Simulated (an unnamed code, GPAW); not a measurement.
**Geometry or basis: what sets the conductance of CN in line between two Al chains**

Aim: the conductance of CN in line between two Al chains after relaxation, and whether geometry, basis or functional moves it most.

Main program and level: GPAW 26.7.0 and the unnamed code; unnamed-code plane waves; relaxation of the junction with the lead ends held, in the first sound run; inputs show where later runs differ.

**1. Starting point**

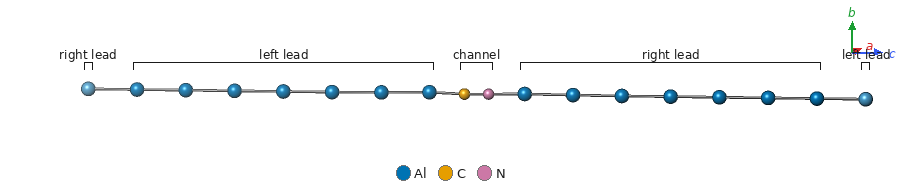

The starting structure, seen from the side, with the c axis across the page (aluminium blue, carbon orange, nitrogen pink). Some periodic images of atoms are drawn too.

The cell holds 16 atoms: 14 Al, 1 C and 1 N. Cell: a = 9.000 Å, b = 9.000 Å, c = 35.867 Å, α = 90.0°, β = 90.0°, γ = 90.0°. Regions: left lead, 7 atoms (7 Al); channel, 2 atoms (1 C and 1 N); right lead, 7 atoms (7 Al). Vacuum lies along a and b. The structure is stacked along c, and the current runs across the ab planes.

**2. Relaxation**

Transmission follows bond lengths closely, so the atoms between the held lead ends are relaxed first, from a slightly shaken start that lets symmetry break.

The input, input.yaml:

```yaml
crystal:
  lattice:
    - [9.0, 0.0, 0.0]
    - [0.0, 9.0, 0.0]
    - [0.0, 0.0, 35.8667]
  atoms:
    - { symbol: Al, position: [0.5, 0.5, 0.033457218] }
    - { symbol: Al, position: [0.5, 0.5, 0.1003716539] }
    - { symbol: Al, position: [0.5, 0.5, 0.1672860899] }
    - { symbol: Al, position: [0.5, 0.5, 0.2342005258] }
    - { symbol: Al, position: [0.5, 0.5, 0.3011149618] }
    - { symbol: Al, position: [0.4980175877, 0.5021026116, 0.3688987452] }
    - { symbol: Al, position: [0.5034364058, 0.506059487, 0.4346216496] }
    - { symbol: C, position: [0.501813924, 0.4987792611, 0.4826943807] }
    - { symbol: "N", position: [0.4976538029, 0.5004538745, 0.5160202851] }
    - { symbol: Al, position: [0.4993617633, 0.5037341669, 0.5655333095] }
    - { symbol: Al, position: [0.5019078122, 0.5011504081, 0.6318239962] }
    - { symbol: Al, position: [0.5, 0.5, 0.6988850382] }
    - { symbol: Al, position: [0.5, 0.5, 0.7657994742] }
    - { symbol: Al, position: [0.5, 0.5, 0.8327139101] }
    - { symbol: Al, position: [0.5, 0.5, 0.8996283461] }
    - { symbol: Al, position: [0.5, 0.5, 0.966542782] }
kpoints:
  mp_grid: { grid: [1, 1, 2] }
hamiltonian:
  xc: pbe
scf:
  occupations: { method: fermi_dirac, width: 0.1 }
relax:
  f_tol: 0.03
  max_steps: 80
  constraints: [{ sites: [0, 1, 2, 3, 4, 11, 12, 13, 14, 15] }]
```

Started as:

```
$ dft run input.yaml --threads 4 --pin off --max-ram 8192MiB --backend cpu --events-out ev --progress --plain --runs-dir out
```

Numbers of over 12 decimals in the logs are rounded to 6 here.

The log of the run:

```text
Engine: dft, x86_64-unknown-linux-gnu
Pseudopotentials: kind: paw
Pseudopotential: Al, paw, valence charge 3, recommended cutoff 420 eV (normal), Al.paw
Pseudopotential: C, paw, valence charge 4, recommended cutoff 420 eV (normal), C.paw
Pseudopotential: N, paw, valence charge 5, recommended cutoff 420 eV (normal), N.paw
Functional definition: PBE
  parameter kappa = 0.804
  parameter beta = 0.066725
  exchange = pbe_x(kappa = kappa, mu = beta*pi^2/3)
  correlation = pbe_c(beta = beta)
Crystal: 16 atoms, lattice volume = 2905.203 Å³
Basis set: ecut = 420 eV, 56771 PW (Γ), exchange–correlation on 128×128×480 points (8 copies of the dense FFT grid, shifted against one another)
Bands: 42, of which v1, the nominal top of the filled ones, is band 26 counted from 1 (25 counted from 0)
Symmetry: 1 space group operations
Space group: P1 (ITA 1), of the structure as read, at distance tolerance 1.4e-4 Å
k-points: 2
Non-local potential: Al, projectors of the file, l = 0: 2, l = 1: 2, l = 2: 1
Non-local potential: C, projectors of the file, l = 0: 2, l = 1: 2, l = 2: 1
Non-local potential: N, projectors of the file, l = 0: 2, l = 1: 2, l = 2: 1
PAW form: soft (Blöchl's): semilocal exchange-correlation on the pseudo side does not see the compensation charge
PAW one-centre angular grid: Al, 110 points (default); XC on 64 Gauss nodes
PAW one-centre angular grid: C, 110 points (default); XC on 64 Gauss nodes
PAW one-centre angular grid: N, 110 points (default); XC on 64 Gauss nodes
Initial density: superposition of atomic densities (neutral atoms: chi_scale 0, normalization atom), corrected by the library's trained network
Initial wavefunctions: pseudopotential atomic-orbital guess
Functional: x = pbe(κ = 0.804, μ = 0.219515), c = pbe(β = 0.066725)
SCF iter   1: F=—  HF=-8132.286286 eV  |F-HF|=—  |Δ(HF+E_count)|=         —  Δρ=2.93e-3  dr2=1.17e0  ethr=1.77e-3  ⟨swp⟩=12.5  Hψ=491  notcnv=0
preconditioner: auto → LDOS  [metal: Δε(μ)=0.142 eV  Ē_g=4.562 eV  σ=0.100 eV  W_gap=0.31  n_scr=110 (ndim 8)  ℏωp=4.7 eV  f_vac=0.619  D(μ)=19.25/eV (n_scr^D=68)  β→1.0]
SCF iter   2: F=—  HF=-8132.202062 eV  |F-HF|=—  |Δ(HF+E_count)|=   8.42e-2  Δρ=1.05e-3  dr2=1.89e-1  ethr=1.77e-3  ⟨swp⟩=3.0  Hψ=124  notcnv=0
SCF iter   3: F=—  HF=-8132.212523 eV  |F-HF|=—  |Δ(HF+E_count)|=   1.05e-2  Δρ=4.03e-4  dr2=1.75e-2  ethr=3.70e-4  ⟨swp⟩=1.5  Hψ=85  notcnv=0
SCF iter   4: F=—  HF=-8132.213252 eV  |F-HF|=—  |Δ(HF+E_count)|=   7.29e-4  Δρ=1.72e-4  dr2=2.38e-3  ethr=3.44e-5  ⟨swp⟩=2.0  Hψ=126  notcnv=0
SCF iter   5: F=—  HF=-8132.213287 eV  |F-HF|=—  |Δ(HF+E_count)|=   3.48e-5  Δρ=4.03e-5  dr2=2.29e-4  ethr=4.67e-6  ⟨swp⟩=2.5  Hψ=120  notcnv=0
SCF iter   6: F=-8132.213317 eV  HF=-8132.213326 eV  |F-HF|=9.31e-6  |Δ(HF+E_count)|=   3.87e-5  Δρ=1.42e-5  dr2=1.77e-5  ethr=4.41e-8  ⟨swp⟩=3.5  Hψ=342  notcnv=0
SCF 1 converged in 6 iterations: F = -8132.213317 eV  dr2 = 1.77e-5
  greatest PAW one-centre occupation: 0.819 electrons in one spin orbital (limit 2), on the N atom at site 8 (counted from 0), in its partial waves of l = 0
relax step   1: F+E_penalty+E_count = -8132.21331664 eV  Δ(F+E_penalty+E_count) = +0.000e0 eV  max|allowed force component| = 3.336e0 eV/Å  Δτ_max = 0.0000 Å  (6 SCF iters, dr2 threshold 2.25e-5 eV, accepted)
Initial density: handed on by an earlier stage of this run
Initial wavefunctions: those handed on with the density
iter 1 solved again at ethr=1.10e-3 eV; its pass at ethr=3.10e-3 eV (dr2=5.60e-1 eV) is discarded
SCF iter   1: F=—  HF=-8132.428386 eV  |F-HF|=—  |Δ(HF+E_count)|=         —  Δρ=2.16e-3  dr2=5.40e-1  ethr=1.10e-3  ⟨swp⟩=1.0  Hψ=301  notcnv=0
preconditioner: auto → LDOS  [metal: Δε(μ)=0.159 eV  Ē_g=4.564 eV  σ=0.100 eV  W_gap=0.34  n_scr=110 (ndim 8)  ℏωp=4.7 eV  f_vac=0.608  D(μ)=19.47/eV (n_scr^D=68)  β→1.0]
SCF iter   2: F=—  HF=-8132.383269 eV  |F-HF|=—  |Δ(HF+E_count)|=   4.51e-2  Δρ=6.87e-4  dr2=5.91e-2  ethr=1.06e-3  ⟨swp⟩=2.0  Hψ=125  notcnv=0
SCF iter   3: F=—  HF=-8132.385668 eV  |F-HF|=—  |Δ(HF+E_count)|=   2.40e-3  Δρ=2.02e-4  dr2=3.36e-3  ethr=1.16e-4  ⟨swp⟩=2.0  Hψ=143  notcnv=0
SCF iter   4: F=—  HF=-8132.385638 eV  |F-HF|=—  |Δ(HF+E_count)|=   3.00e-5  Δρ=5.41e-5  dr2=1.97e-4  ethr=6.58e-6  ⟨swp⟩=2.0  Hψ=100  notcnv=0
SCF iter   5: F=-8132.385681 eV  HF=-8132.385694 eV  |F-HF|=1.29e-5  |Δ(HF+E_count)|=   5.67e-5  Δρ=1.79e-5  dr2=2.19e-5  ethr=1.96e-7  ⟨swp⟩=3.5  Hψ=319  notcnv=0
SCF 2 converged in 5 iterations: F = -8132.385681 eV  dr2 = 2.19e-5
  greatest PAW one-centre occupation: 0.816 electrons in one spin orbital (limit 2), on the N atom at site 8 (counted from 0), in its partial waves of l = 0
relax step   2: F+E_penalty+E_count = -8132.38568145 eV  Δ(F+E_penalty+E_count) = -1.724e-1 eV  max|allowed force component| = 1.605e0 eV/Å  Δτ_max = 0.0453 Å  (5 SCF iters, dr2 threshold 1.00e-4 eV, accepted)
iter 1 solved again at ethr=8.22e-4 eV; its pass at ethr=3.10e-3 eV (dr2=4.19e-1 eV) is discarded
SCF iter   1: F=—  HF=-8132.473142 eV  |F-HF|=—  |Δ(HF+E_count)|=         —  Δρ=1.78e-3  dr2=4.04e-1  ethr=8.22e-4  ⟨swp⟩=1.5  Hψ=312  notcnv=0
preconditioner: auto → LDOS  [metal: Δε(μ)=0.154 eV  Ē_g=4.571 eV  σ=0.100 eV  W_gap=0.33  n_scr=110 (ndim 8)  ℏωp=4.7 eV  f_vac=0.608  D(μ)=19.44/eV (n_scr^D=68)  β→1.0]
SCF iter   2: F=—  HF=-8132.441829 eV  |F-HF|=—  |Δ(HF+E_count)|=   3.13e-2  Δρ=6.30e-4  dr2=4.59e-2  ethr=7.92e-4  ⟨swp⟩=2.0  Hψ=125  notcnv=0
SCF iter   3: F=—  HF=-8132.442692 eV  |F-HF|=—  |Δ(HF+E_count)|=   8.63e-4  Δρ=1.80e-4  dr2=2.73e-3  ethr=9.00e-5  ⟨swp⟩=2.0  Hψ=143  notcnv=0
SCF iter   4: F=—  HF=-8132.442687 eV  |F-HF|=—  |Δ(HF+E_count)|=   5.26e-6  Δρ=4.69e-5  dr2=1.32e-4  ethr=5.36e-6  ⟨swp⟩=1.5  Hψ=93  notcnv=0
SCF iter   5: F=-8132.442720 eV  HF=-8132.442730 eV  |F-HF|=9.49e-6  |Δ(HF+E_count)|=   4.33e-5  Δρ=1.60e-5  dr2=1.81e-5  ethr=1.96e-7  ⟨swp⟩=3.5  Hψ=304  notcnv=0
SCF 3 converged in 5 iterations: F = -8132.442720 eV  dr2 = 1.81e-5
  greatest PAW one-centre occupation: 0.817 electrons in one spin orbital (limit 2), on the N atom at site 8 (counted from 0), in its partial waves of l = 0
relax step   3: F+E_penalty+E_count = -8132.44272032 eV  Δ(F+E_penalty+E_count) = -5.704e-2 eV  max|allowed force component| = 4.449e-1 eV/Å  Δτ_max = 0.0441 Å  (5 SCF iters, dr2 threshold 1.00e-4 eV, accepted)
[... from here on, the SCF cycles and remarks between the steps are left out ...]
relax step   4: F+E_penalty+E_count = -8132.49703274 eV  Δ(F+E_penalty+E_count) = -5.431e-2 eV  max|allowed force component| = 2.855e-1 eV/Å  Δτ_max = 0.2000 Å  (5 SCF iters, dr2 threshold 1.52e-5 eV, accepted)
relax step   5: F+E_penalty+E_count = -8132.62094157 eV  Δ(F+E_penalty+E_count) = -1.239e-1 eV  max|allowed force component| = 5.354e-1 eV/Å  Δτ_max = 0.2000 Å  (6 SCF iters, dr2 threshold 6.26e-6 eV, accepted)
relax step   6: F+E_penalty+E_count = -8132.80291724 eV  Δ(F+E_penalty+E_count) = -1.820e-1 eV  max|allowed force component| = 9.429e-1 eV/Å  Δτ_max = 0.1934 Å  (5 SCF iters, dr2 threshold 1.00e-4 eV, accepted)
relax step   7: F+E_penalty+E_count = -8133.00666794 eV  Δ(F+E_penalty+E_count) = -2.038e-1 eV  max|allowed force component| = 1.230e0 eV/Å  Δτ_max = 0.1925 Å  (5 SCF iters, dr2 threshold 1.00e-4 eV, accepted)
relax step   8: F+E_penalty+E_count = -8133.22128465 eV  Δ(F+E_penalty+E_count) = -2.146e-1 eV  max|allowed force component| = 8.493e-1 eV/Å  Δτ_max = 0.1953 Å  (5 SCF iters, dr2 threshold 1.00e-4 eV, accepted)
relax step   9: F+E_penalty+E_count = -8133.28635076 eV  Δ(F+E_penalty+E_count) = -6.507e-2 eV  max|allowed force component| = 3.173e-1 eV/Å  Δτ_max = 0.2000 Å  (5 SCF iters, dr2 threshold 1.00e-4 eV, accepted)
relax step  10: F+E_penalty+E_count = -8133.29365551 eV  Δ(F+E_penalty+E_count) = -7.305e-3 eV  max|allowed force component| = 5.058e-1 eV/Å  Δτ_max = 0.1213 Å  (6 SCF iters, dr2 threshold 1.40e-5 eV, accepted)
relax step  11: F+E_penalty+E_count = -8133.29999177 eV  Δ(F+E_penalty+E_count) = -6.336e-3 eV  max|allowed force component| = 5.863e-1 eV/Å  Δτ_max = 0.2000 Å  (5 SCF iters, dr2 threshold 3.57e-5 eV, accepted)
relax step  12: F+E_penalty+E_count = -8133.28956559 eV  Δ(F+E_penalty+E_count) = +1.043e-2 eV  max|allowed force component| = 3.275e-1 eV/Å  Δτ_max = 0.1951 Å  (5 SCF iters, dr2 threshold 1.00e-4 eV, rejected (line search))
relax step  13: F+E_penalty+E_count = -8133.30728110 eV  Δ(F+E_penalty+E_count) = -7.289e-3 eV  max|allowed force component| = 1.613e-1 eV/Å  Δτ_max = 0.0937 Å  (8 SCF iters, accepted)
relax step  14: F+E_penalty+E_count = -8133.31018925 eV  Δ(F+E_penalty+E_count) = -2.908e-3 eV  max|allowed force component| = 3.975e-2 eV/Å  Δτ_max = 0.0976 Å  (6 SCF iters, dr2 threshold 1.97e-6 eV, accepted)
relax step  15: F+E_penalty+E_count = -8133.31090888 eV  Δ(F+E_penalty+E_count) = -7.196e-4 eV  max|allowed force component| = 3.478e-2 eV/Å  Δτ_max = 0.1011 Å  (8 SCF iters, accepted)
relax step  16: F+E_penalty+E_count = -8133.31112004 eV  Δ(F+E_penalty+E_count) = -2.112e-4 eV  max|allowed force component| = 3.727e-2 eV/Å  Δτ_max = 0.0542 Å  (7 SCF iters, accepted)
relax step  17: F+E_penalty+E_count = -8133.31167616 eV  Δ(F+E_penalty+E_count) = -5.561e-4 eV  max|allowed force component| = 1.671e-2 eV/Å  Δτ_max = 0.0187 Å  (5 SCF iters, dr2 threshold 1.06e-6 eV, accepted)
iter 1 solved again at ethr=1.80e-9 eV; its pass at ethr=3.10e-3 eV (dr2=9.19e-7 eV) is discarded
SCF iter   1: F=—  HF=-8133.311815 eV  |F-HF|=—  |Δ(HF+E_count)|=         —  Δρ=3.77e-6  dr2=9.35e-7  ethr=1.80e-9  ⟨swp⟩=1.0  Hψ=216  notcnv=0
preconditioner: auto → LDOS  [metal: Δε(μ)=0.097 eV  Ē_g=4.398 eV  σ=0.100 eV  W_gap=0.23  n_scr=110 (ndim 8)  ℏωp=4.7 eV  f_vac=0.600  D(μ)=20.59/eV (n_scr^D=84)  β→1.0]
SCF iter   2: F=—  HF=-8133.311676 eV  |F-HF|=—  |Δ(HF+E_count)|=   1.38e-4  Δρ=2.53e-6  dr2=5.21e-7  ethr=1.80e-9  ⟨swp⟩=2.0  Hψ=138  notcnv=0
SCF iter   3: F=-8133.311676 eV  HF=-8133.311676 eV  |F-HF|=1.22e-8  |Δ(HF+E_count)|=   5.57e-9  Δρ=8.90e-7  dr2=5.79e-8  ethr=1.96e-10  ⟨swp⟩=4.0  Hψ=308  notcnv=0
SCF 18 converged in 3 iterations: F = -8133.311676 eV  dr2 = 5.79e-8
relax step  18: F+E_penalty+E_count = -8133.31167647 eV  Δ(F+E_penalty+E_count) = -3.119e-7 eV  max|allowed force component| = 1.697e-2 eV/Å  Δτ_max = 0.0000 Å  (3 SCF iters, accepted)
SCF converged after 3 iterations
Free energy (F): -8133.311676 eV
Harris-Foulkes:  -8133.311676 eV  (|F-HF|=1.22e-8)
Internal energy: -8132.638398 eV  (E = F + TS)
E sigma→0 (E₀):  -8132.975037 eV
Entropy (-TS):   -0.673279 eV (-42.080 meV/atom)
Fermi energy:    -2.986900 eV
--- Per-component energies (eV) ---
  E_band       = -364.644074
  E_kinetic    = 477.958391
  E_local      = -2650.782605  (includes V_loc(G=0)·N_el)
  E_nonlocal   = 233.730290
  E_hartree    = 1065.465032
  E_xc         = -618.754375
  E_vxc        = -478.479908  (∫ρ·V_xc dr)
  E_paw        = -6769.973225  (= ΣΔE_a)
  E_vpaw       = -77.999816  (= ΣTr[D̂ρ^β])
  E_aug_tail   = 0.000075  (compensation charges beyond the density's cutoff)
  E_ewald      = 129.718019
  E_smearing   = -0.673279  (= −TS)
  E_closure    = 0.000000  (closes the sum)
  Σ components = -8133.311676   (vs F -8133.311676, Δ=0.00e0)
--- Forces (eV/Å), atoms counted from 1 ---
  atom   1  Al    -0.00918235     0.00417743    -0.02051675
  atom   2  Al    -0.01210543    -0.01489334    -0.03272203
  atom   3  Al     0.05954630     0.04478946     0.00264967
  atom   4  Al    -0.11429625    -0.07995157    -0.22551827
  atom   5  Al     0.08063993     0.04234503     0.91297647
  atom   6  Al     0.00091950     0.00212047     0.00405140
  atom   7  Al    -0.01329392    -0.00424523     0.01458754
  atom   8  C      0.01697270    -0.00168998    -0.00636259
  atom   9  N     -0.00164822     0.00974244    -0.01404674
  atom  10  Al    -0.00204006    -0.00709774     0.00604581
  atom  11  Al     0.00152105     0.00443218    -0.00454017
  atom  12  Al    -0.05014762     0.07398211    -0.97294177
  atom  13  Al     0.05842004    -0.11984414     0.25400280
  atom  14  Al    -0.02843654     0.06425073     0.01241588
  atom  15  Al     0.00271323    -0.01823898     0.04335725
  atom  16  Al     0.01035568     0.00013417     0.02658656
  max |Σ_I F_I| component: 6.19e-5 eV/Å
--- Relaxed structure (18 steps of the walk, 17 accepted, 0 SCFs on fresh bases) ---
  F+E_penalty+E_count = -8133.31167647 eV   max|allowed force component| = 1.697e-2 eV/Å
  atoms:
    - { symbol: Al, position: [0.5, 0.5, 0.033457] }
    - { symbol: Al, position: [0.5, 0.5, 0.100372] }
    - { symbol: Al, position: [0.5, 0.5, 0.167286] }
    - { symbol: Al, position: [0.5, 0.5, 0.234201] }
    - { symbol: Al, position: [0.5, 0.5, 0.301115] }
    - { symbol: Al, position: [0.439184, 0.449586, 0.370876] }
    - { symbol: Al, position: [0.572233, 0.534616, 0.431729] }
    - { symbol: C, position: [0.499180, 0.492465, 0.484475] }
    - { symbol: N, position: [0.494952, 0.491964, 0.517737] }
    - { symbol: Al, position: [0.457717, 0.552218, 0.568225] }
    - { symbol: Al, position: [0.538922, 0.407159, 0.630275] }
    - { symbol: Al, position: [0.5, 0.5, 0.6988850382] }
    - { symbol: Al, position: [0.5, 0.5, 0.765799] }
    - { symbol: Al, position: [0.5, 0.5, 0.832714] }
    - { symbol: Al, position: [0.5, 0.5, 0.899628] }
    - { symbol: Al, position: [0.5, 0.5, 0.966542782] }
```

Wall time 64 s (4 threads of Intel Xeon Platinum 8375C at 2.90GHz (Ice Lake), shared host); peak memory 2.3 GiB; 3.9 min of CPU time.

This run has no spin polarisation although its electron count is odd.

Relaxation path:

| step | energy less that of the first step (eV) | largest force component (eV/Å) |
| --- | --- | --- |
| 1 | 0.0000 | 3.3363 |
| 2 | -0.1724 | 1.6053 |
| 3 | -0.2294 | 0.4449 |
| 4 | -0.2837 | 0.2855 |
| 5 | -0.4076 | 0.5354 |
| 6 | -0.5896 | 0.9429 |
| 7 | -0.7934 | 1.2301 |
| 8 | -1.0080 | 0.8493 |
| 9 | -1.0730 | 0.3173 |
| 10 | -1.0803 | 0.5058 |
| 11 | -1.0867 | 0.5863 |
| 12 | -1.0762 | 0.3275 |
| 13 | -1.0940 | 0.1613 |
| 14 | -1.0969 | 0.0398 |
| 15 | -1.0976 | 0.0348 |
| 16 | -1.0978 | 0.0373 |
| 17 | -1.0984 | 0.0167 |
| 18 | -1.0984 | 0.0170 |

Relaxation step 12 was tried and not accepted.

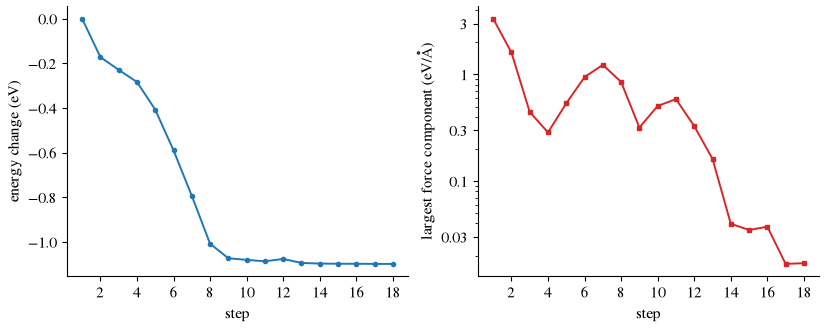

Energy and largest force along the relaxation.

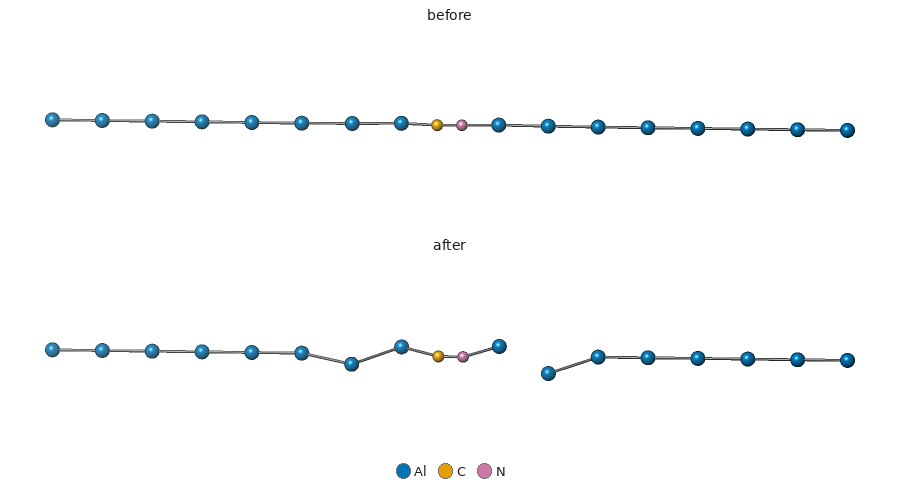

Before and after, at one scale.

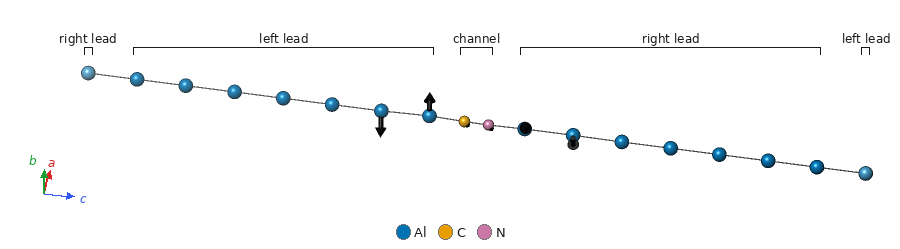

Displacements in the relaxation, exaggerated; the longest in the cell stands for 0.91 Å. Some periodic images of atoms are drawn too.

The atoms that moved most (Å):

| atom | dx | dy | dz | length |
| --- | --- | --- | --- | --- |
| Al11 | 0.333 | -0.846 | -0.056 | 0.911 |
| Al6 | -0.530 | -0.473 | 0.071 | 0.713 |
| Al7 | 0.619 | 0.257 | -0.104 | 0.678 |
| Al10 | -0.375 | 0.436 | 0.097 | 0.583 |
| N9 | -0.024 | -0.076 | 0.062 | 0.101 |
| C8 | -0.024 | -0.057 | 0.064 | 0.089 |

The relaxed structure:

```cif
data_structure
_symmetry_space_group_name_H-M 'P 1'
_symmetry_Int_Tables_number 1
_cell_length_a 9.0000
_cell_length_b 9.0000
_cell_length_c 35.8667
_cell_angle_alpha 90.000
_cell_angle_beta 90.000
_cell_angle_gamma 90.000
_cell_volume 2905.20
loop_
_atom_site_label
_atom_site_type_symbol
_atom_site_fract_x
_atom_site_fract_y
_atom_site_fract_z
_atom_site_occupancy
Al1 Al 0.50000 0.50000 0.03346 1
Al2 Al 0.50000 0.50000 0.10037 1
Al3 Al 0.50000 0.50000 0.16729 1
Al4 Al 0.50000 0.50000 0.23420 1
Al5 Al 0.50000 0.50000 0.30111 1
Al6 Al 0.43918 0.44959 0.37088 1
Al7 Al 0.57223 0.53462 0.43173 1
C8 C 0.49918 0.49247 0.48448 1
N9 N 0.49495 0.49196 0.51774 1
Al10 Al 0.45772 0.55222 0.56822 1
Al11 Al 0.53892 0.40716 0.63027 1
Al12 Al 0.50000 0.50000 0.69889 1
Al13 Al 0.50000 0.50000 0.76580 1
Al14 Al 0.50000 0.50000 0.83271 1
Al15 Al 0.50000 0.50000 0.89963 1
Al16 Al 0.50000 0.50000 0.96654 1
```

This step gave:

| Item | Value |
| --- | --- |
| free energy | -8133.3117 eV |
| smearing term TS | 0.6733 eV |
| symmetry operations | 1 |

The relaxation lowered the energy of the cell by 1.10 eV.

[end of part 1 of 4]

[Logs are printed without paths, hosts, clocks, repeated set-up lines and the standing remarks that a program may print on its own settings, such as how far it seeks lower states.]

[Hosts, paths, dates, database ids (printed as entryN), source tags and the programs' standing remarks are cut or masked in the printed files.]
